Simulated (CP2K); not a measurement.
# C2H4Sn (SMILES [CH]1=[CH][SnH2]1): GFN1-xTB

Aim: the vertical singlet–triplet gap of C2H4Sn at GFN1-xTB, from 2 runs. 

Program for the calculation: CP2K 2026.2.

### 1 The structure to begin with

C2H4Sn has 7 atoms, charge 0, and is taken as a singlet. As SMILES, `[CH]1=[CH][SnH2]1`. Geometry: a rough force-field guess.

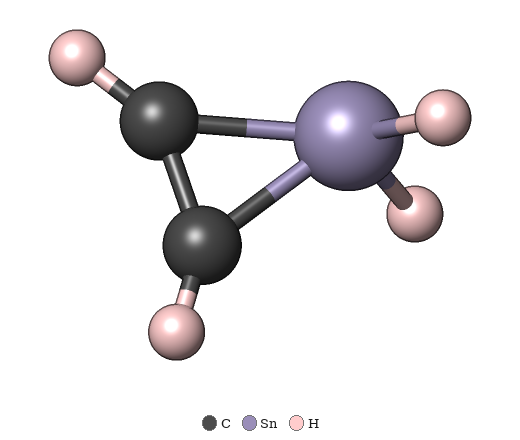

Viewed from a chosen angle; carbon dark grey, tin purple, hydrogen pink.

### 2 Energy and forces at GFN1-xTB

File molecule.xyz:

```xyz
7

C     -0.733000    -0.658500    -0.167800
C      0.100900    -0.136800    -1.202800
Sn     0.608400     0.586400     0.594200
H     -1.576400    -1.209900     0.044700
H      0.350700    -0.145600    -2.276100
H     -0.251500     1.954400     1.267000
H      1.562200    -0.457900     1.695200
```

File qs.inp:

```
&GLOBAL
  PROJECT_NAME qs
  RUN_TYPE ENERGY_FORCE
  PRINT_LEVEL MEDIUM
&END GLOBAL

&FORCE_EVAL
  METHOD QS
  &DFT
    &QS
      METHOD XTB
      EPS_DEFAULT 1.0E-10
      &XTB
        GFN_TYPE 1
        CHECK_ATOMIC_CHARGES F
      &END XTB
    &END QS
    &POISSON
      PERIODIC NONE
      POISSON_SOLVER ANALYTIC
    &END POISSON
    &SCF
      SCF_GUESS ATOMIC
      EPS_SCF 1.0E-07
      MAX_SCF 40
      &OT
        MINIMIZER CG
        PRECONDITIONER FULL_ALL
      &END OT
      &OUTER_SCF
        EPS_SCF 1.0E-07
        MAX_SCF 5
      &END OUTER_SCF
    &END SCF
    &PRINT
      &MOMENTS
        PERIODIC F
        REFERENCE COM
        MAX_MOMENT 1
      &END MOMENTS
      &MO_CUBES
        NLUMO 5
        NHOMO -1
        WRITE_CUBE F
      &END MO_CUBES
      &HIRSHFELD OFF
      &END HIRSHFELD
    &END PRINT
  &END DFT
  &SUBSYS
    &CELL
      ABC 11.1 11.2 12
      PERIODIC NONE
    &END CELL
    &TOPOLOGY
      COORD_FILE_NAME molecule.xyz
      COORD_FILE_FORMAT XYZ
      &CENTER_COORDINATES
      &END CENTER_COORDINATES
    &END TOPOLOGY
  &END SUBSYS
  &PRINT
    &FORCES ON
    &END FORCES
  &END PRINT
&END FORCE_EVAL
```

On the command line:

```
$ OMP_NUM_THREADS=1 cp2k.psmp qs.inp > qs.out
```

The program printed:

```text
CP2K| version string:                                       CP2K version 2026.2
[...]
 GLOBAL| Method name                                                        CP2K
[...]
 GLOBAL| Run type                                                   ENERGY_FORCE
[...]
                             - Atoms:                                          7
[...]
                             - Spherical basis functions:                     25
[...]
 Number of electrons:                                                         16
[...]
     1 OT CG       0.15E+00    0.0     0.02213828        -8.6775215581 -8.68E+00
[...]
    12 OT CG       0.10E+00    0.0     0.00000005        -8.6813544736 -1.69E-13
  *** SCF run converged in    12 steps ***
[...]
 TB_DIPOLE| Moment [Debye]          0.26627188       0.40079996       0.20734884
 TB_DIPOLE| Derivative [a.u.]       0.00000000       0.00000000       0.00000000
[...]
 ENERGY| Total FORCE_EVAL ( QS ) energy [hartree]             -8.681354473561539
 FORCES| Atomic forces [hartree/bohr]
 FORCES|   Atom     x               y               z               |f|
 FORCES|      1  2.50831314E-02  1.55398703E-02 -6.09931628E-02   6.77555677E-02
 FORCES|      2 -4.10467942E-02 -3.53205634E-02  1.35993844E-02   5.58330079E-02
 FORCES|      3  5.92126356E-02  4.81355958E-02  6.70333337E-02   1.01570860E-01
 FORCES|      4 -2.94003616E-02 -2.72964286E-02 -1.88331992E-02   4.43189087E-02
 FORCES|      5 -1.30589179E-02 -5.90507768E-03  1.74070147E-02   2.25479364E-02
 FORCES|      6  1.08922806E-02 -1.38217473E-02 -4.71363115E-03   1.82181446E-02
 FORCES|      7 -1.16819738E-02  1.86683509E-02 -1.34997398E-02   2.58305790E-02
 FORCES| Sum    -2.23779328E-16  1.52655666E-16  1.23165367E-16
 FORCES| Total atomic force                                       2.97574609E-16
[...]
```

Wall time 0.71 s (1 thread of Arm Neoverse N1, shared host); peak memory 0.15 GiB.

### 3 The triplet, same level

molecule.xyz is that of step 2.

File run.inp:

```
&GLOBAL
  PROJECT_NAME run
  RUN_TYPE ENERGY_FORCE
  PRINT_LEVEL MEDIUM
&END GLOBAL

&FORCE_EVAL
  METHOD QS
  &DFT
    CHARGE 0
    MULTIPLICITY 3
    LSD T
    ! Quickstep
    &QS
      METHOD XTB
      EPS_DEFAULT 1.0E-10
      &XTB
        GFN_TYPE 1
        CHECK_ATOMIC_CHARGES F
      &END XTB
    &END QS
    ! no periodic images
    &POISSON
      PERIODIC NONE
      POISSON_SOLVER ANALYTIC
    &END POISSON
    ! SCF settings
    &SCF
      SCF_GUESS ATOMIC
      EPS_SCF 1.0E-07
      MAX_SCF 40
      &OT ON
        MINIMIZER DIIS
        PRECONDITIONER FULL_ALL
      &END OT
      &OUTER_SCF
        EPS_SCF 1.0E-07
        MAX_SCF 10
      &END OUTER_SCF
    &END SCF
    ! extra output
    &PRINT
      &MOMENTS
        PERIODIC F
        REFERENCE COM
        MAX_MOMENT 1
      &END MOMENTS
      &MO_CUBES
        NLUMO 1
        NHOMO -1
        WRITE_CUBE F
      &END MO_CUBES
      &HIRSHFELD OFF
      &END HIRSHFELD
    &END PRINT
  &END DFT
  &SUBSYS
    ! box in angstrom
    &CELL
      ABC [angstrom] 11.1 11.2 12
      PERIODIC NONE
    &END CELL
    &TOPOLOGY
      COORD_FILE_NAME molecule.xyz
      COORD_FILE_FORMAT XYZ
      &CENTER_COORDINATES
      &END CENTER_COORDINATES
    &END TOPOLOGY
  &END SUBSYS
  &PRINT
    &FORCES ON
    &END FORCES
  &END PRINT
&END FORCE_EVAL
```

On the command line:

```
$ OMP_NUM_THREADS=1 cp2k.psmp -i run.inp > run.out 2>&1
```

The program printed:

```text
CP2K| version string:                                       CP2K version 2026.2
[...]
 GLOBAL| Method name                                                        CP2K
[...]
 GLOBAL| Run type                                                   ENERGY_FORCE
[...]
                             - Atoms:                                          7
[...]
                             - Spherical basis functions:                     25
[...]
 Number of electrons:                                                          9
[...]
     1 OT DIIS     0.15E+00    0.0     0.01128913        -8.5696564308 -8.57E+00
[...]
    16 OT DIIS     0.15E+00    0.0     0.00000006        -8.5742851686 -3.08E-12
  *** SCF run converged in    16 steps ***
[...]
 TB_DIPOLE| Moment [Debye]         -0.11320680       0.05217588      -0.14814376
 TB_DIPOLE| Derivative [a.u.]       0.00000000       0.00000000       0.00000000
[...]
 ENERGY| Total FORCE_EVAL ( QS ) energy [hartree]             -8.574285168640234
 FORCES| Atomic forces [hartree/bohr]
 FORCES|   Atom     x               y               z               |f|
 FORCES|      1  1.94250109E-02 -5.23503836E-03 -9.07289409E-02   9.29326498E-02
 FORCES|      2 -7.15301608E-02 -3.18304185E-02 -2.65414628E-02   8.26691520E-02
 FORCES|      3  8.90029860E-02  7.07432724E-02  9.04976364E-02   1.45313332E-01
 FORCES|      4 -2.01374793E-02 -2.11373444E-02  2.40951207E-03   2.92935342E-02
 FORCES|      5 -4.36654202E-03 -1.35682198E-02  2.09749893E-02   2.53596816E-02
 FORCES|      6 -3.10899250E-03  8.12243853E-04  1.49605980E-03   3.54454079E-03
 FORCES|      7 -9.28482242E-03  2.15504783E-04  1.89220618E-03   9.47812291E-03
 FORCES| Sum    -1.70002901E-16 -4.09015270E-17  1.84097529E-16
 FORCES| Total atomic force                                       2.53901204E-16
[...]
```

It took 0.89 s on 1 thread of Arm Neoverse N1, shared host; peak memory 0.15 GiB.

### 4 What came out

At GFN1-xTB:

| quantity | value |
| --- | --- |
| singlet: total energy | -8.68135 Eh |
| singlet: dipole moment (from atomic charges alone) | 0.52 D |
| singlet: HOMO energy | -10.39 eV |
| singlet: dispersion energy | -4.82 kJ/mol |
| singlet: largest force on an atom | 5.223 eV/Å |
| triplet: total energy | -8.57429 Eh |
| triplet: dipole moment (from atomic charges alone) | 0.19 D |
| triplet: HOMO energy (highest over α and β) | -7.50 eV |
| triplet: dispersion energy | -4.82 kJ/mol |
| triplet: largest force on an atom | 7.472 eV/Å |
| vertical energy of the triplet above the singlet | 2.914 eV |

**Reading.** The method runs without spin polarisation, so open shells lack the exchange term that lowers high spin: such gaps come out too high and can have the wrong sign. The largest force (singlet) is 5.22 eV/Å: the shape isn't a stationary point for this species at this level. At this shape the triplet lies 2.91 eV (67 kcal/mol) above the singlet. The dipole (singlet) comes from point charges on the atoms alone, without atomic dipoles, so it is partial. The dipole (triplet) comes from point charges on the atoms alone, without atomic dipoles, so it is partial.
